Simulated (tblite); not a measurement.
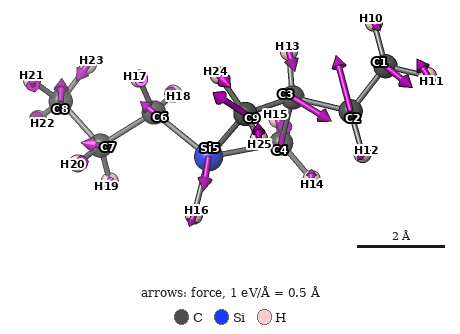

Starting geometry of C₈H₁₆Si with the computed forces as purple arrows. A ball-and-stick model, seen at a tilt.

Computed with tblite 0.8.0, GFN2-xTB geometry optimisation, gas phase. 

Is this structure relaxed? If not, where do the atoms go?

Answer. It isn't relaxed: the largest force vector, on C2, is 2.85 eV/Å. The final displacements have little in common with the starting forces (cosine between the two patterns 0.09). H18 moves most after the best rigid fit: 1.48 Å. By element the largest moves are H 1.48 Å, C 0.95 Å, Si 0.60 Å. Some distances before and after: Si5–C6 1.835 → 1.899 Å, C4–Si5 1.849 → 1.911 Å, Si5–C9 1.858 → 1.910 Å, C3–C9 1.508 → 1.550 Å. Bond angles that change, for instance: C1–C2–C3 114.7° → 125.0°, C3–C2–H12 122.5° → 114.5°, C6–Si5–C9 110.2° → 117.9°. Among other motions, torsion angles change about Si5–C6 by about 55°, C7–C8 by about 35°. Over 182 geometry steps the energy falls by 1.072 eV.

Cost: the GFN2-xTB geometry optimisation behind this (25 atoms in its input) took 1.6 s on one thread of Arm Neoverse V2, with a peak memory of 0.19 GiB. The host was shared with other jobs, which can slow a run.
